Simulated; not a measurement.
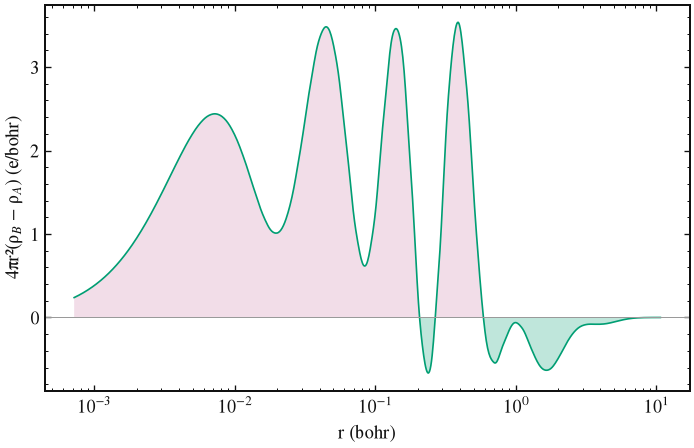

Two nuclei with the same 69 electrons, [Xe] 4f14 6s1 (high spin), were computed: Lu²⁺; Yb⁺. All numbers are computed, not measured: scalar-relativistic Kohn-Sham, LB94 model potential, spin-polarised, spherical densities, finite nucleus (the in-house radial solver).

The plot shows the radial density of run B less that of run A; on the logarithmic r axis, areas aren't charges.

### Which run is A and which is B? Where does the charge move?

A is Yb⁺; B is Lu²⁺. B holds 1.1 electrons more than A where the difference is positive (most at r = 0.39 bohr) and 1.1 electrons fewer where it is negative (most at r = 0.24 bohr), with no net change. The larger nuclear charge draws every shell in.

Of two timed runs behind this, the shorter took 8.9 s of wall time and the longer 12 s, on one thread (processor not recorded).
